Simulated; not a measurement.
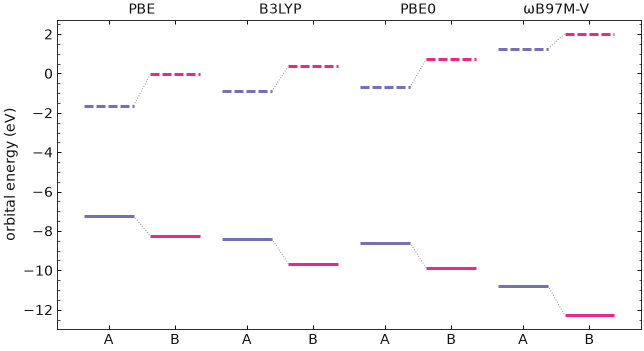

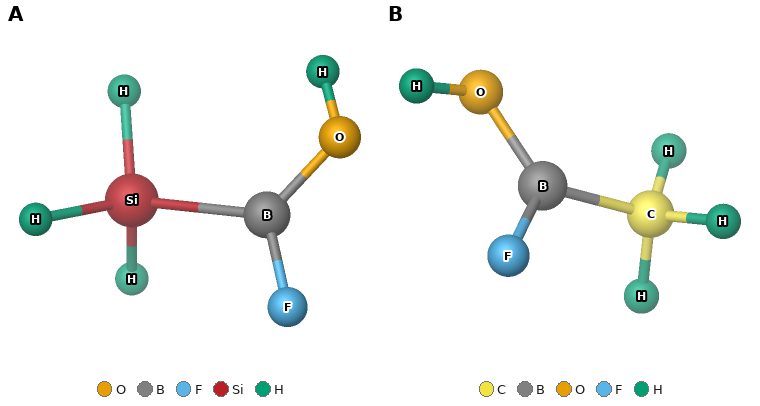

One change: A, BSiH₄OF (SMILES OB(F)[SiH3]), becomes B, CH₄BFO (SMILES CB(O)F). SiH₃ on B is replaced by CH₃. HOMO (solid) and LUMO (dashed) computed in def2-TZVPP at PBE0-D4/def2-TZVP geometries, both minima by their frequencies, gas phase. Empty levels above zero depend strongly on the basis.

Question: What does the change do to HOMO and LUMO?

Answer: PBE: the HOMO falls by 1.03 eV, the LUMO rises by 1.58 eV, and the separation goes from 5.60 to 8.21 eV. B3LYP: the HOMO falls by 1.27 eV, the LUMO rises by 1.29 eV, and the separation goes from 7.48 to 10.04 eV. PBE0: the HOMO falls by 1.30 eV, the LUMO rises by 1.47 eV, and the separation goes from 7.88 to 10.65 eV. ωB97M-V: the HOMO falls by 1.49 eV, the LUMO rises by 0.76 eV, and the separation goes from 12.04 to 14.29 eV.

Question: Do the functionals agree on the effect?

Answer: They agree on the direction for both levels; the HOMO shift lies between −1.49 and −1.03 eV and the LUMO shift between 0.76 and 1.58 eV, while the separations themselves differ by up to 6.4 eV between functionals.
